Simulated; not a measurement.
# C2H4Br2 (1,2-dibromoethane) at BCCD/pcseg-0 (density fitting with def2-universal-jkfit, cc-pVTZ-rifit for correlation, paw set gaussian, start density atoms)

Aim: the energy difference between two shapes of C2H4Br2 (1,2-dibromoethane) at BCCD/pcseg-0 (density fitting with def2-universal-jkfit, cc-pVTZ-rifit for correlation, paw set gaussian, start density atoms), from 2 runs. 

Program for the calculation: unnamed code.

2 further runs of the same task are left out: 2 set aside as unsound or not needed.

### 1 Starting point

The species is C2H4Br2 (8 atoms), meant as a singlet with charge 0. SMILES: `BrCCBr`. The coordinates come from a PBE0-D4/def2-TZVP relaxation. This is one conformer, not always the lowest.

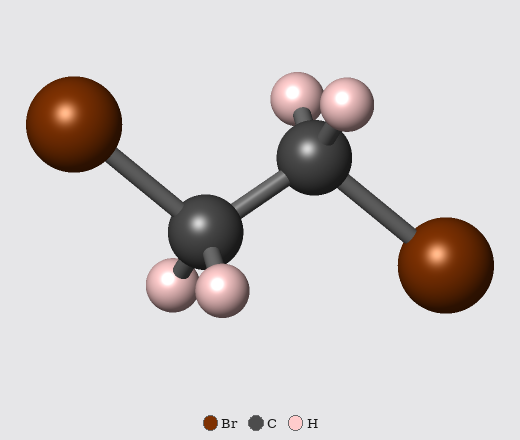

Viewed from a chosen angle; bromine brown, carbon dark grey, hydrogen pink.

### 2 Energy and forces at BCCD/pcseg-0 (density fitting with def2-universal-jkfit, cc-pVTZ-rifit for correlation, paw set gaussian, start density atoms)

job.yaml

```yaml
crystal:
  periodic: [false, false, false]
  atoms:
    - {symbol: Br, position_ang: [2.101900, 0.871290, -0.358980]}
    - {symbol: C, position_ang: [0.653840, -0.363310, 0.056210]}
    - {symbol: C, position_ang: [-0.653840, 0.363310, -0.056200]}
    - {symbol: Br, position_ang: [-2.101900, -0.871280, 0.358970]}
    - {symbol: H, position_ang: [0.836220, -0.727360, 1.064110]}
    - {symbol: H, position_ang: [0.731230, -1.182180, -0.654520]}
    - {symbol: H, position_ang: [-0.731230, 1.182180, 0.654520]}
    - {symbol: H, position_ang: [-0.836210, 0.727370, -1.064110]}
basis:
  gaussian:
    orbitals: pcseg-0.json
    fitting:
      mean_field: def2-universal-jkfit
      correlation: cc-pVTZ-rifit
correlation:
  method: bccd
  frozen_orbitals: {Br: 9, C: 1, H: 0}
  diis_vectors: 3
accuracy: high
output:
  forces: true
```

The basis set pcseg-0 is read from a file made from the Basis Set Exchange's data (not shown).

Command:

```
dft run job.yaml --threads 1 --pin off --max-ram 2610MiB --events-out events.jsonl --progress --plain --runs-dir runs
```

The log of the run, cut to the lines that bear on the results:

```text
Warning: RAYON_NUM_THREADS=1 ignored (pool sized by the plan → 1); use --threads N
Functional definition: HF
  name "HF"
[...]
754 factors; integrals over basis functions are off by at most 1.8e-2 eV
614 factors; integrals over basis functions are off by at most 1.3e2 eV
[...]
mean field -141943.97398808 eV, -5216.3448309808 hartree, gradient 1.7e-8 eV, S^2 0.000000; 0 other end points of the search recorded, 0 dependent functions left out
20 core orbitals not correlated: weight in the atoms' cores, before any rotation towards them, 1.000 or more for the frozen orbitals, at most 0.000 for the correlated occupied ones
reference -141943.97398808 eV, -5216.3448309808 hartree; 23, 23 occupied and 27, 27 virtual orbitals, 614 factors
second order -7.11454664 eV of doubles, -0.00000000 eV of singles
cycle   1  -7.67074798 eV  change   -5.6e-1 eV  update   7.3e-2
[...]
cycle  20  -8.01196109 eV  change    1.6e-9 eV  update   2.1e-9
[...]
Total energy: -141951.98594917 eV, -5216.6392651200 hartree
Atom 0 at     2.101900     0.871290    -0.358980 Å, force     1.674987     1.359650    -0.462134 eV/Å
Atom 1 at     0.653840    -0.363310     0.056210 Å, force    -0.773235    -1.197505     0.363893 eV/Å
Atom 2 at    -0.653840     0.363310    -0.056200 Å, force     0.773332     1.197612    -0.364464 eV/Å
Atom 3 at    -2.101900    -0.871280     0.358970 Å, force    -1.675136    -1.359770     0.462173 eV/Å
Atom 4 at     0.836220    -0.727360     1.064110 Å, force     0.009214    -0.146682     0.285458 eV/Å
Atom 5 at     0.731230    -1.182180    -0.654520 Å, force    -0.018934    -0.268333    -0.174790 eV/Å
Atom 6 at    -0.731230     1.182180     0.654520 Å, force     0.018923     0.268488     0.174976 eV/Å
Atom 7 at    -0.836210     0.727370    -1.064110 Å, force    -0.009151     0.146539    -0.285112 eV/Å
Dipole moment:    -0.000002    -0.000002     0.000003 e Å
```

It took 21 s on 1 thread of Arm Neoverse V1, shared host; peak memory 0.3 GiB.

### 3 The distorted shape, same level

job.yaml

```yaml
crystal:
  periodic: [false, false, false]
  atoms:
    - {symbol: Br, position_ang: [2.106386, 0.865157, -0.361512]}
    - {symbol: C, position_ang: [0.644933, -0.361202, 0.037626]}
    - {symbol: C, position_ang: [-0.651696, 0.346085, -0.047560]}
    - {symbol: Br, position_ang: [-2.114727, -0.883625, 0.378640]}
    - {symbol: H, position_ang: [0.821197, -0.702509, 1.027313]}
    - {symbol: H, position_ang: [0.767193, -1.210953, -0.676565]}
    - {symbol: H, position_ang: [-0.734874, 1.207934, 0.640379]}
    - {symbol: H, position_ang: [-0.848368, 0.729231, -1.053448]}
basis:
  gaussian:
    orbitals: pcseg-0.json
    fitting:
      mean_field: def2-universal-jkfit
      correlation: cc-pVTZ-rifit
correlation:
  method: bccd
  frozen_orbitals: {Br: 9, C: 1, H: 0}
  diis_vectors: 3
accuracy: high
output:
  forces: true
```

The basis set pcseg-0 is read from a file made from the Basis Set Exchange's data (not shown).

Command:

```
dft run job.yaml --threads 1 --pin off --max-ram 2610MiB --events-out events.jsonl --progress --plain --runs-dir runs
```

The log of the run, cut to the lines that bear on the results:

```text
Warning: RAYON_NUM_THREADS=1 ignored (pool sized by the plan → 1); use --threads N
Functional definition: HF
  name "HF"
[...]
754 factors; integrals over basis functions are off by at most 2.0e-2 eV
614 factors; integrals over basis functions are off by at most 1.3e2 eV
[...]
mean field -141943.91809683 eV, -5216.3427770152 hartree, gradient 2.2e-8 eV, S^2 0.000000; 0 other end points of the search recorded, 0 dependent functions left out
20 core orbitals not correlated: weight in the atoms' cores, before any rotation towards them, 1.000 or more for the frozen orbitals, at most 0.000 for the correlated occupied ones
reference -141943.91809683 eV, -5216.3427770152 hartree; 23, 23 occupied and 27, 27 virtual orbitals, 614 factors
second order -7.12906929 eV of doubles, -0.00000000 eV of singles
cycle   1  -7.68508390 eV  change   -5.6e-1 eV  update   7.3e-2
[...]
cycle  20  -8.02937300 eV  change    1.2e-9 eV  update   2.4e-9
[...]
Total energy: -141951.94746983 eV, -5216.6378510305 hartree
Atom 0 at     2.106386     0.865157    -0.361512 Å, force     1.632598     1.419641    -0.473833 eV/Å
Atom 1 at     0.644933    -0.361202     0.037626 Å, force    -0.282415    -1.855488    -0.670977 eV/Å
Atom 2 at    -0.651696     0.346085    -0.047560 Å, force     0.044870     2.094213    -0.723129 eV/Å
Atom 3 at    -2.114727    -0.883625     0.378640 Å, force    -1.422281    -1.165072     0.436909 eV/Å
Atom 4 at     0.821197    -0.702509     1.027313 Å, force     0.284181    -0.568357     1.189984 eV/Å
Atom 5 at     0.767193    -1.210953    -0.676565 Å, force    -0.343810     0.501793     0.390037 eV/Å
Atom 6 at    -0.734874     1.207934     0.640379 Å, force     0.135804    -0.362382     0.019686 eV/Å
Atom 7 at    -0.848368     0.729231    -1.053448 Å, force    -0.048947    -0.064348    -0.168678 eV/Å
Dipole moment:     0.000107     0.002706    -0.004682 e Å
```

Run time: 21 s. Hardware: 1 thread of Arm Neoverse V1, shared host; peak memory 0.3 GiB.

### 4 Results

At BCCD/pcseg-0 (density fitting with def2-universal-jkfit, cc-pVTZ-rifit for correlation, paw set gaussian, start density atoms), 20 core orbitals frozen:

| quantity | value |
| --- | --- |
| first shape: total energy | -5216.63927 Eh |
| first shape: dipole moment (correlated density) | 0.00 D |
| first shape: correlation energy (20 core orbitals frozen) | -294.4 mEh |
| first shape: largest force on an atom | 2.207 eV/Å |
| distorted shape: total energy | -5216.63785 Eh |
| distorted shape: dipole moment (correlated density) | 0.03 D |
| distorted shape: correlation energy (20 core orbitals frozen) | -295.1 mEh |
| distorted shape: largest force on an atom | 2.216 eV/Å |
| energy change with the atoms displaced | 0.038 eV |

With the atoms displaced the energy rises by 0.04 eV (3.7 kJ/mol). The first shape isn't relaxed at this level, so the change isn't measured from a minimum. The largest force (first shape) is 2.21 eV/Å: the shape isn't a stationary point for this species at this level.
